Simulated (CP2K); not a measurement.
**SiO2 (silicon dioxide molecule) at revPBE-D3(BJ)/TZV2P-MOLOPT-PBE-GTH (core potential)**

What is the energy change on altering one bond length of SiO2 (silicon dioxide molecule) at revPBE-D3(BJ)/TZV2P-MOLOPT-PBE-GTH (core potential)? 

The calculation is run with CP2K 2026.2.

## 1. The molecule

SiO2: 3 atoms, total charge 0, spin state singlet. SMILES: `O=[Si]=O`. Geometry: relaxed at PBE0-D4/def2-TZVP.

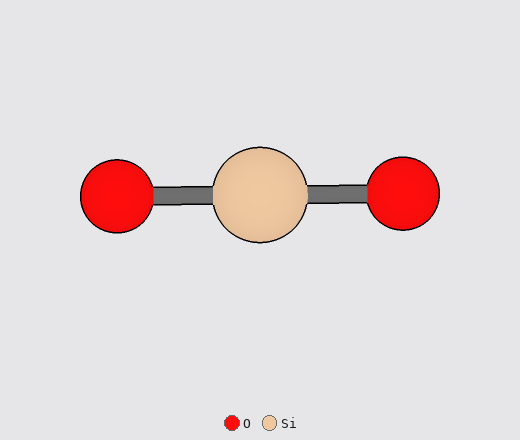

The structure, seen from a chosen angle (oxygen red, silicon light orange).

## 2. The energy at revPBE-D3(BJ)/TZV2P-MOLOPT-PBE-GTH (core potential)

File qs.inp:

```
&global
   project qs
   run_type ENERGY
   print_level MEDIUM
&end

&force_eval
   method Quickstep
   &dft
      basis_set_file_name BASIS_MOLOPT_UZH
      potential_file_name POTENTIAL_UZH
      charge 0
      multiplicity 1
      &qs
         method GPW
         eps_default 1.0E-10
      &end
      &mgrid
         cutoff 400
         rel_cutoff 50
         ngrids 4
      &end
      &poisson
         periodic NONE
         poisson_solver MULTIPOLE
      &end
      &scf
         scf_guess ATOMIC
         eps_scf 1.0E-06
         max_scf 100
         added_mos 5
         &diagonalization
            algorithm STANDARD
         &end
         &mixing
            method PULAY_MIXING
            alpha 0.3
            nbuffer 8
         &end
      &end
      # functional
      &xc
         &xc_functional
            &pbe
               parametrization REVPBE
            &end
         &end
         &vdw_potential
            potential_type PAIR_POTENTIAL
            &pair_potential
               type DFTD3(BJ)
               parameter_file_name dftd3.dat
               reference_functional revPBE
               r_cutoff 15
            &end
         &end
      &end
      # extra output
      &print
         &moments
            periodic F
            reference COM
            max_moment 1
         &end
         &mo ON
            energies T
            occupation_numbers T
            ndigits 6
            &each
               qs_scf 0
            &end
            add_last NUMERIC
         &end
         &hirshfeld OFF
         &end
      &end
   &end
   &subsys
      # vacuum box
      &cell
         abc [angstrom] 8.4 9.5 8
         periodic NONE
      &end
      &coord
         O      0.697730     1.229600     0.518760
         Si    -0.000010     0.000000     0.000000
         O     -0.697730    -1.229610    -0.518760
      &end
      &topology
         &center_coordinates
         &end
      &end
      &kind O
         basis_set TZV2P-MOLOPT-PBE-GTH-q6
         potential GTH-PBE-q6
      &end
      &kind Si
         basis_set TZV2P-MOLOPT-PBE-GTH-q4
         potential GTH-PBE-q4
      &end
   &end
&end
```

On the command line:

```sh
$ OMP_NUM_THREADS=1 cp2k.psmp -i qs.inp -o qs.out
```

The program printed, cut to the lines that bear on the results:

```text
CP2K| version string:                                       CP2K version 2026.2
[...]
 GLOBAL| Method name                                                        CP2K
[...]
 GLOBAL| Run type                                                         ENERGY
[...]
 DFT| Spin restricted Kohn-Sham (RKS) calculation                            RKS
 DFT| Multiplicity                                                             1
[...]
 DFT| Charge                                                                   0
[...]
 FUNCTIONAL| PBE:
[...]
 QS| Method:                                                                 GPW
[...]
 QS| Density cutoff [a.u.]:                                                200.0
[...]
 QS| Relative density cutoff [a.u.]:                                        25.0
[...]
                             - Atoms:                                          3
[...]
                             - Spherical basis functions:                     87
[...]
 Number of electrons:                                                         16
[...]
     1 NoMix/Diag. 0.30E+00    0.7     0.91966187       -35.7740773785 -3.58E+01
[...]
    15 Pulay/Diag. 0.30E+00    0.7     0.00000031       -36.0123891602  1.82E-07
  *** SCF run converged in    15 steps ***
[...]
  Overlap energy of the core charge distribution:               0.00000026451793
  Self energy of the core charge distribution:                -93.34173264823397
  Core Hamiltonian energy:                                     25.77485388939334
  Hartree energy:                                              39.76074723645976
  Exchange-correlation energy:                                 -8.20271546429390
  Dispersion energy:                                           -0.00354243803152
  Total energy:                                               -36.01238916018836
[...]
                     Mulliken Population Analysis
 #  Atom  Element  Kind  Atomic population                           Net charge
       1     O        1          6.482248                             -0.482248
       2     Si       2          3.035504                              0.964496
       3     O        1          6.482248                             -0.482248
 # Total charge                             16.000000                 -0.000000
[...]
  Dipole moment [Debye]
    X= -0.4852965E-04 Y=  0.2414136E-04 Z=  0.3544342E-07  Total=      0.0000542
 ENERGY| Total FORCE_EVAL ( QS ) energy [hartree]            -36.012389160188363
[...]
```

Wall time 13 s (1 thread of Arm Neoverse V2, shared host); peak memory 0.95 GiB.

## 3. The distorted shape at the same level

File molecule.inp:

```
&GLOBAL
   PROJECT molecule
   RUN_TYPE ENERGY
   PRINT_LEVEL MEDIUM
&END GLOBAL

&FORCE_EVAL
   METHOD QUICKSTEP
   &DFT
      BASIS_SET_FILE_NAME BASIS_MOLOPT_UZH
      POTENTIAL_FILE_NAME POTENTIAL_UZH
      &QS
         METHOD GPW
         EPS_DEFAULT 1.0E-10
      &END QS
      # real-space grids
      &MGRID
         CUTOFF 400
         REL_CUTOFF 50
         NGRIDS 4
      &END MGRID
      &POISSON
         PERIODIC NONE
         POISSON_SOLVER MULTIPOLE
      &END POISSON
      &SCF
         SCF_GUESS ATOMIC
         EPS_SCF 1.0E-06
         MAX_SCF 150
         ADDED_MOS 10
         &DIAGONALIZATION
            ALGORITHM STANDARD
         &END DIAGONALIZATION
         &MIXING
            METHOD PULAY_MIXING
            ALPHA 0.2
            NBUFFER 4
         &END MIXING
      &END SCF
      # exchange and correlation
      &XC
         &XC_FUNCTIONAL
            &PBE
               PARAMETRIZATION REVPBE
            &END PBE
         &END XC_FUNCTIONAL
         &VDW_POTENTIAL
            POTENTIAL_TYPE PAIR_POTENTIAL
            &PAIR_POTENTIAL
               TYPE DFTD3(BJ)
               PARAMETER_FILE_NAME dftd3.dat
               REFERENCE_FUNCTIONAL revPBE
               R_CUTOFF 15
            &END PAIR_POTENTIAL
         &END VDW_POTENTIAL
      &END XC
      # extra output
      &PRINT
         &MOMENTS
            PERIODIC F
            REFERENCE COM
            MAX_MOMENT 1
         &END MOMENTS
         &MO ON
            ENERGIES T
            OCCUPATION_NUMBERS T
            NDIGITS 6
            &EACH
               QS_SCF 0
            &END EACH
            ADD_LAST NUMERIC
         &END MO
         &HIRSHFELD OFF
         &END HIRSHFELD
      &END PRINT
   &END DFT
   &SUBSYS
      # vacuum box
      &CELL
         ABC 8.6 9.8 8.2
         PERIODIC NONE
      &END CELL
      &COORD
         O      0.907039     1.598457     0.674378
         Si    -0.000010     0.000000     0.000000
         O     -0.697730    -1.229610    -0.518760
      &END COORD
      &TOPOLOGY
         &CENTER_COORDINATES
         &END CENTER_COORDINATES
      &END TOPOLOGY
      &KIND O
         BASIS_SET TZV2P-MOLOPT-PBE-GTH-q6
         POTENTIAL GTH-PBE-q6
      &END KIND
      &KIND Si
         BASIS_SET TZV2P-MOLOPT-PBE-GTH-q4
         POTENTIAL GTH-PBE-q4
      &END KIND
   &END SUBSYS
&END FORCE_EVAL
```

On the command line:

```sh
$ OMP_NUM_THREADS=1 cp2k.psmp -i molecule.inp > molecule.out 2>&1
```

The program printed, cut to the lines that bear on the results:

```text
CP2K| version string:                                       CP2K version 2026.2
[...]
 GLOBAL| Method name                                                        CP2K
[...]
 GLOBAL| Run type                                                         ENERGY
[...]
 DFT| Spin restricted Kohn-Sham (RKS) calculation                            RKS
 DFT| Multiplicity                                                             1
[...]
 DFT| Charge                                                                   0
[...]
 FUNCTIONAL| PBE:
[...]
 QS| Method:                                                                 GPW
[...]
 QS| Density cutoff [a.u.]:                                                200.0
[...]
 QS| Relative density cutoff [a.u.]:                                        25.0
[...]
                             - Atoms:                                          3
[...]
                             - Spherical basis functions:                     87
[...]
 Number of electrons:                                                         16
[...]
     1 NoMix/Diag. 0.20E+00    0.7     0.87411925       -35.6845610499 -3.57E+01
[...]
    23 Pulay/Diag. 0.20E+00    0.7     0.00000066       -35.9265653606  1.43E-05
  *** SCF run converged in    23 steps ***
[...]
  Overlap energy of the core charge distribution:               0.00000013226189
  Self energy of the core charge distribution:                -93.34173264823397
  Core Hamiltonian energy:                                     25.23655294434791
  Hartree energy:                                              40.19893759658374
  Exchange-correlation energy:                                 -8.01697057838669
  Dispersion energy:                                           -0.00335280720185
  Total energy:                                               -35.92656536062898
[...]
                     Mulliken Population Analysis
 #  Atom  Element  Kind  Atomic population                           Net charge
       1     O        1          6.564281                             -0.564281
       2     Si       2          2.998345                              1.001655
       3     O        1          6.437374                             -0.437374
 # Total charge                             16.000000                 -0.000000
[...]
  Dipole moment [Debye]
    X= -0.4378833E+00 Y= -0.7555577E+00 Z= -0.3271327E+00  Total=      0.9325368
 ENERGY| Total FORCE_EVAL ( QS ) energy [hartree]            -35.926565360628985
[...]
```

It took 17 s on 1 thread of Arm Neoverse V2, shared host; peak memory 0.8 GiB.

## 4. Summary of results

At revPBE-D3(BJ)/TZV2P-MOLOPT-PBE-GTH (core potential):

| quantity | value |
| --- | --- |
| first shape: total energy | -36.01239 Eh |
| first shape: dipole moment | 0.00 D |
| first shape: HOMO energy | -8.33 eV |
| first shape: LUMO energy | -4.40 eV |
| first shape: HOMO–LUMO gap | 3.93 eV |
| first shape: dispersion energy | -9.30 kJ/mol |
| distorted shape: total energy | -35.92657 Eh |
| distorted shape: dipole moment | 0.93 D |
| distorted shape: HOMO energy | -7.30 eV |
| distorted shape: LUMO energy | -5.54 eV |
| distorted shape: HOMO–LUMO gap | 1.76 eV |
| distorted shape: dispersion energy | -8.80 kJ/mol |
| energy change with the O1–Si2 bond stretched from 1.506 to 1.958 Å | 2.335 eV |

**Reading.** With the O1–Si2 bond stretched from 1.506 to 1.958 Å the energy rises by 2.34 eV (225 kJ/mol). The first shape isn't relaxed at this level, so the change isn't measured from a minimum.
